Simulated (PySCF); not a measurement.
C₆H₁₃ClOSi

```tsv
atom	x (Å)	y (Å)	z (Å)
Si	2.8366	-0.1419	-0.6538
C	1.0570	-0.5346	-0.0815
C	0.0940	-0.5948	-1.2682
O	-1.1306	-1.2153	-0.9259
C	-2.1921	-0.3553	-0.5999
C	-1.8677	0.7194	0.4523
C	-0.8277	0.2416	1.4599
Cl	-1.0575	1.1575	2.9909
C	0.6085	0.4596	0.9914
H	3.7126	-0.1455	0.5170
H	3.2638	-1.1545	-1.6179
H	2.8553	1.1815	-1.2814
H	1.0430	-1.5353	0.3648
H	0.5282	-1.2234	-2.0533
H	-0.0768	0.4032	-1.6876
H	-2.5701	0.1416	-1.5077
H	-2.9696	-1.0255	-0.2245
H	-1.5016	1.6285	-0.0299
H	-2.7949	0.9739	0.9678
H	-0.9965	-0.8077	1.7157
H	1.2741	0.3631	1.8522
H	0.7016	1.4834	0.6186
```

Geometry: GFN2-xTB.

Level of theory: PySCF 2.14.0, PBE0/pcSseg-1, SCF density, in a acetone solvent model, non-relativistic.

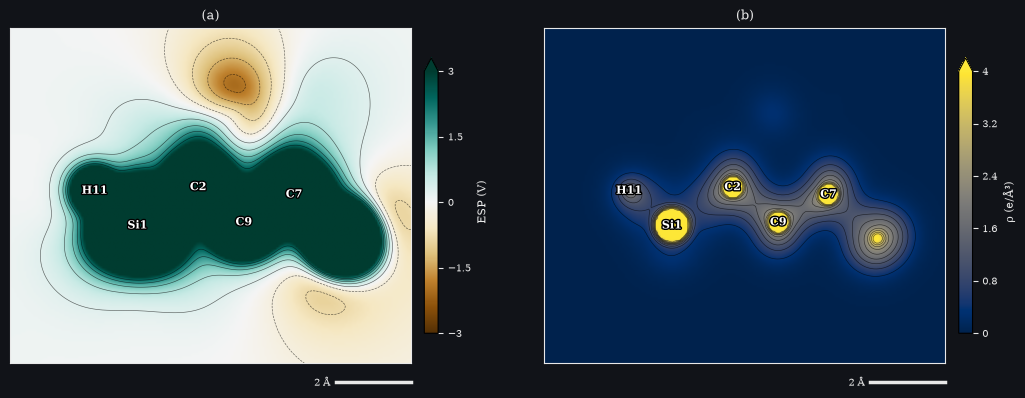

Figure 1. (a) molecular electrostatic potential; (b) total electron density on the plane of atoms Si1, C2 and C9.

Interpret the plot.

The plane passes through Si, C and H nuclei. C–C (1.53 Å): the density is about 1.6 e/Å³ at the midpoint. C–Si (1.91 Å): ρ at the midpoint is about 0.91 e/Å³. Si–H (1.46 Å): ρ at the midpoint is about 0.8 e/Å³. In this plane, outside the dense part of the molecule, the potential is most negative (−2.1 V) near O4, which lies off the plane.

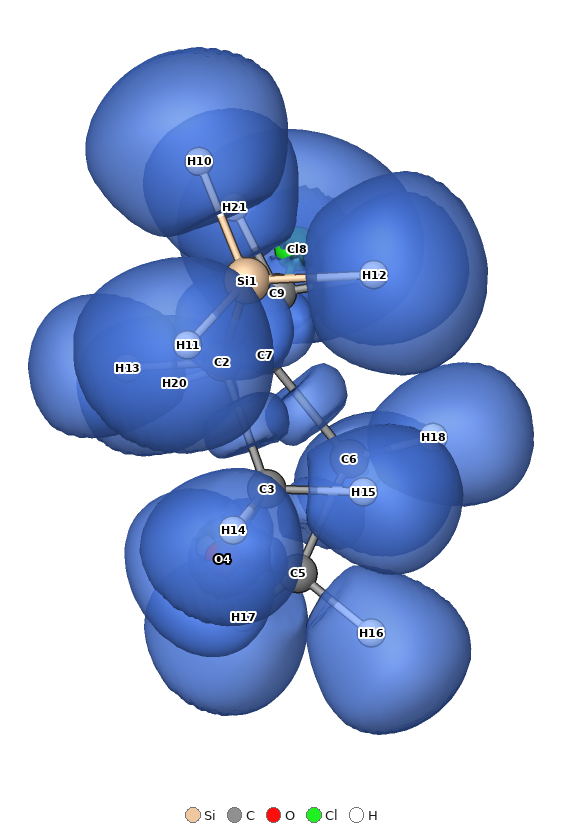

Figure 2. Isosurface of the ELF at 0.75 (blue), seen at an oblique angle. Core shells and regions of very low density are left out.

What do the ELF domains correspond to?

The ELF exceeds this value in five regions between bonded C–C atoms (shared pairs), one region between bonded C–Si atoms (shared pairs), 13 regions around hydrogen nuclei, one region on Cl in which the atom's valence shell and bonds are merged and one region on O in which the atom's valence shell and bonds are merged.


C–O (1.40 Å): the ELF peaks at about 0.90 between the atoms: a polar covalent bond. C–C (1.52 Å): the ELF peaks at about 0.95 between the atoms (a shared electron pair).

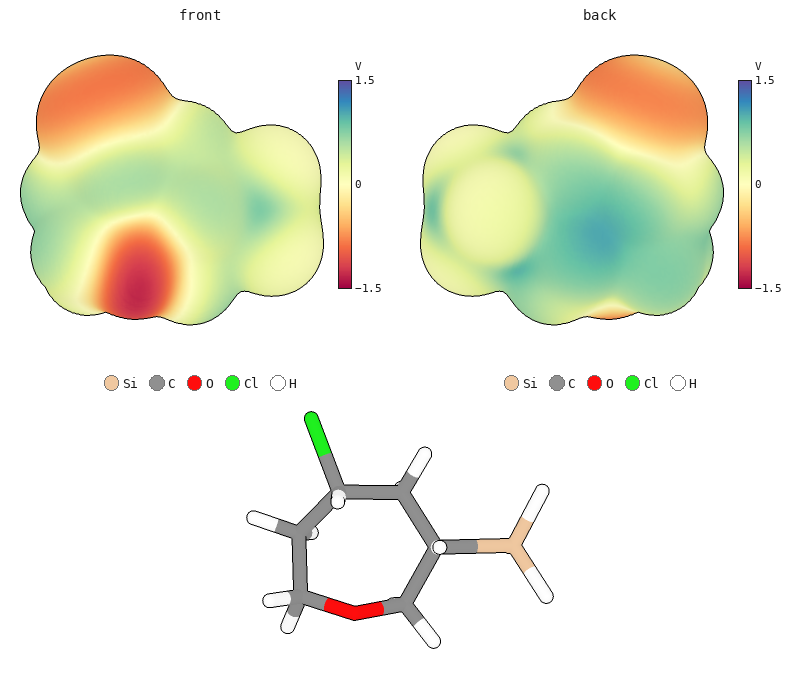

Figure 3. The molecular electrostatic potential painted on the density surface at 0.001 e/bohr³, seen from the front and from behind; red is negative and blue positive. The bare structure is drawn below in the same view.

Where is the surface potential most negative and most positive?

The most negative region (about −1.3 V, or −30 kcal/mol for a unit charge) lies over O4, the most positive (about +1.0 V, or +23 kcal/mol for a unit charge) over H15 and H18. O4 is a likely acceptor of a hydrogen bond.

Cost: the PBE0/pcSseg-1 NMR shielding run behind this (22 atoms in its input) took 52 s of wall time on one thread of Arm Neoverse V2, with a peak memory of 1.3 GiB. The host was shared with other jobs, which can slow a run.
